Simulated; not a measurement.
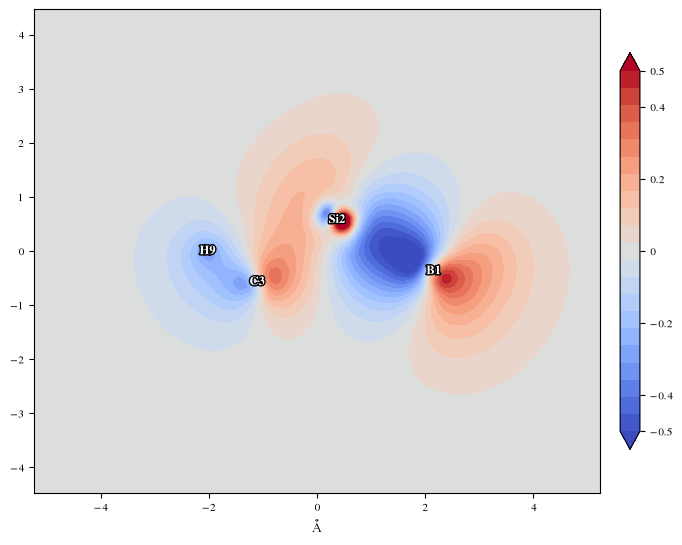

The picture shows: CH$_{7}$BSSi (SMILES B[SiH](C)S). The HOMO−1 on the plane of atoms Si2, C3 and H9 (values in Å⁻³ᐟ²; the overall sign is arbitrary).

Geometry: PBE0-D4/def2-TZVP.

Theory: RKS PBE0-D4/def2-TZVPP.

```xyz
11

B    -0.6217    1.8680   -0.3341
Si    0.1043    0.0018   -0.4843
C     0.6790   -0.7281    1.1428
S    -1.4208   -1.2135   -1.3874
H    -1.5826    2.2391   -0.9406
H    -0.0624    2.6695    0.3578
H     1.2842    0.0944   -1.4011
H    -0.1486   -0.8023    1.8510
H     1.0906   -1.7291    0.9950
H     1.4585   -0.0997    1.5820
H    -0.7150   -2.3571   -1.3606
```

> Where does this orbital lie, and at what energy?

By Hirshfeld shares it lies mainly on B1 (about 35 %), Si2 (about 30 %), C3 (about 10 %) and H5 (about 5 %). Its energy is −8.28 eV.

Time and hardware: the PBE0-D4/def2-TZVPP single point behind this (11 atoms in its input) took 8.5 s (wall time) on 2 threads of Arm Neoverse N1. The host was shared, so the time is rough. The program was a development build.
